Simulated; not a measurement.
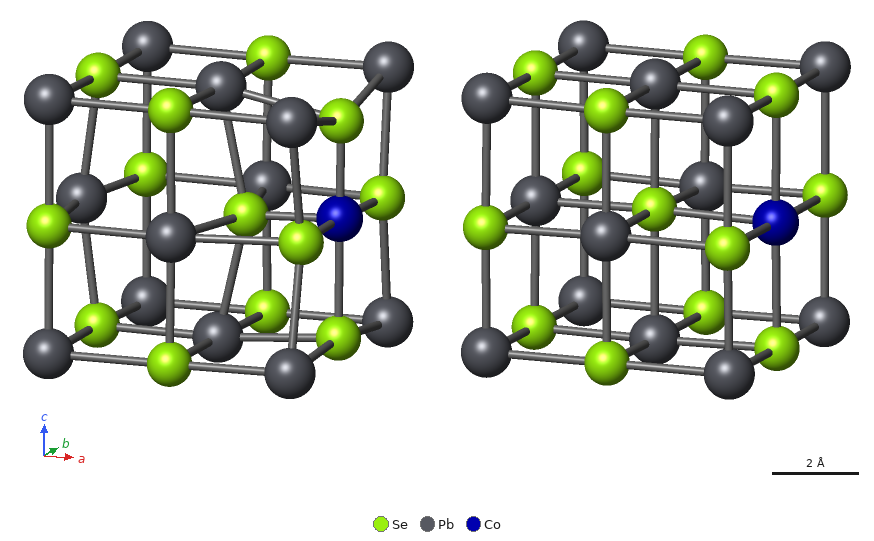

Two geometries of a defect cell of composition Se32Pb31Co (cell charge +1), drawn at one scale. One is the start of a relaxation, the other its converged end. A ball-and-stick model of the atoms within 5.8 Å of the atom that moves most (axes of the cell of the calculation (origin shifted)), seen slightly off an axis.

Level of theory: DFT, PBEsol, PAW, plane waves. Set-up: plane-wave cutoff 420 eV; k-point mesh 1 × 1 × 1; mesh shifted by (0.25, 0.25, 0.25); no spin polarisation; atoms relaxed in a fixed cell; force threshold 0.03 eV/Å; at most 80 steps.

Question: Which geometry has the lower energy?

Answer: The left one is the relaxed one. The atom that moves furthest is a Se atom (0.73 Å along +a). By element the largest moves are Se 0.73 Å, Pb 0.43 Å, Co 0.10 Å. The lattice vectors keep their values. Some distances before and after: Pb–Se 3.009 → 4.166 Å, Se–Se 4.346 → 3.292 Å, Co–Se 3.073 → 2.357 Å, Co–Se 3.053 → 2.342 Å. Bonds break, among them: Pb–Se (3.01 → 4.17 Å). Bond angles that change, for instance: Pb–Se–Pb 179.3° → 154.7°, Pb–Se–Pb 177.9° → 154.1°, Pb–Se–Co 88.3° → 105.6°. The energy falls by 2.338 eV per cell of the calculation in 13 geometry steps. Largest force component: 0.97 eV/Å at the start, 0.024 eV/Å at the end. Cost: 18 s on 1 × NVIDIA GB200 with 8 threads of Arm Neoverse-V2, peak memory 2.3 GiB.

Limits of the set-up: an element that often carries a moment was run without spin polarisation; the cell is charged, on a uniform background, and energies carry no finite-size correction.
